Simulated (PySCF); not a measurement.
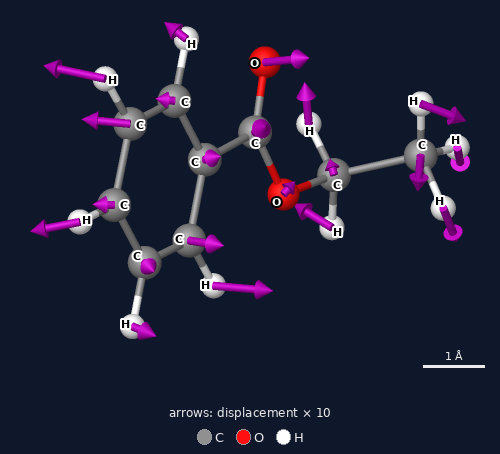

A relaxation of C9H10O2. The starting structure is drawn; purple arrows show the displacements, magnified 10 times. The two geometries are superimposed by the best rigid fit.

The picture is a ball-and-stick view, seen from a free direction.

The start comes from GFN2-xTB. Its atoms were then displaced at random by about 0.01 Å.

These are results of PySCF, PBE0-D3(BJ)/def2-SVP geometry optimisation, gas phase, not measurements. 

### What happened in the run?

The energy falls by 0.238 eV in 7 geometry steps. The atom that moves furthest after the best rigid fit is an H atom (0.11 Å). Largest moves by element: H 0.11 Å, O 0.10 Å, C 0.08 Å. Near-neighbour distances that change, for instance: C–H 1.035 → 1.101 Å, C–C 1.520 → 1.488 Å, C–H 1.068 → 1.099 Å, C–O 1.309 → 1.338 Å. Bond angles that change, for instance: O–C–O 127.2° → 123.6°, C–C–H 107.3° → 110.8°, H–C–H 111.7° → 108.2°.

Timing: the PBE0-D3(BJ)/def2-SVP geometry optimisation behind this (21 atoms in its input) took 68 s of wall time on 2 threads of Intel Xeon 6975P-C, with a peak memory of 1.2 GiB. The host was shared with other jobs, which can slow a run.
